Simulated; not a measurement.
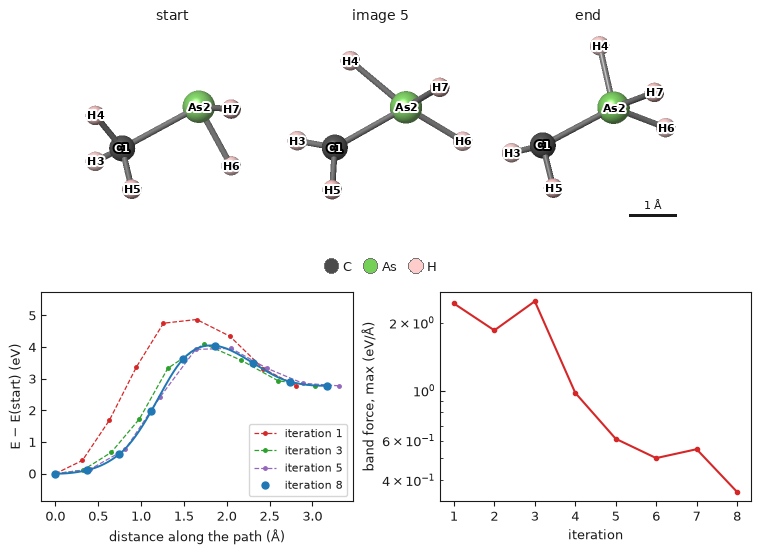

A nudged-elastic-band calculation for CH5As. Images are numbered from 0 (start) to 8 (end). The plot follows the band through its iterations. The picture is a ball-and-stick view, seen from a free direction.

The calculation used RKS r2SCAN-D4/def2-TZVP. Run with 7 movable images; climbing image; force threshold 0.5 eV/Å; iteration limit 60; starting path through a guess of the saddle point.

### Did the band converge, and can the barrier be trusted?

The run met only a loose threshold, so the barrier can't be trusted yet. The band converged in 8 iterations. The largest component of the band force went from 2.4 to 0.36 eV/Å. The climbing image converged on the top of the path. Its curvatures weren't checked. The force threshold is so loose that the height of the top is at best an upper bound. The first iteration put the highest image at 4.87 eV. The highest point, image 5, lies 4.05 eV above the start and 1.27 eV above the end; the end is at +2.78 eV relative to the start.

The r2SCAN-D4/def2-TZVP path search behind this (7 atoms in its input) took 45 s of wall time on 2 threads of AMD EPYC 9R45 (Zen 5), with a peak memory of 0.2 GiB. The host was shared, and the program was a development build.
